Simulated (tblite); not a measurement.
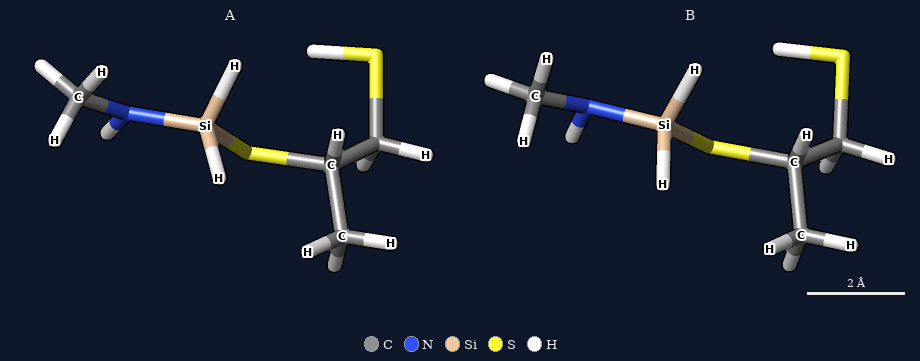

Two geometries of C₄H₁₃NS₂Si, drawn at one scale. One is the start of a relaxation, the other its converged end. Style: stick. Shown at a tilt.

All numbers below come from GFN2-xTB geometry optimisation, gas phase (tblite 0.8.0). 

Question: Which of the two is the end point?

Answer: Structure A is the relaxed one. Over 85 geometry steps the energy falls by 20.2 kJ/mol. The largest move after the best rigid fit is that of an H atom, 0.42 Å. Largest moves by element: H 0.42 Å, S 0.20 Å, N 0.15 Å, C 0.09 Å, Si 0.06 Å. Among the contacts that change: H–S 1.352 → 1.330 Å, C–C 1.542 → 1.520 Å, H–Si 1.478 → 1.462 Å, C–H 1.102 → 1.089 Å. Bond angles that change, for instance: Si–N–H 108.1° → 119.9°, N–Si–H 107.9° → 117.2°, Si–S–C 103.3° → 99.2°.

The GFN2-xTB geometry optimisation behind this (21 atoms in its input) took 1.4 s (wall time) on one thread of Arm Neoverse N1, with a peak memory of 0.18 GiB. The host was shared with other jobs.
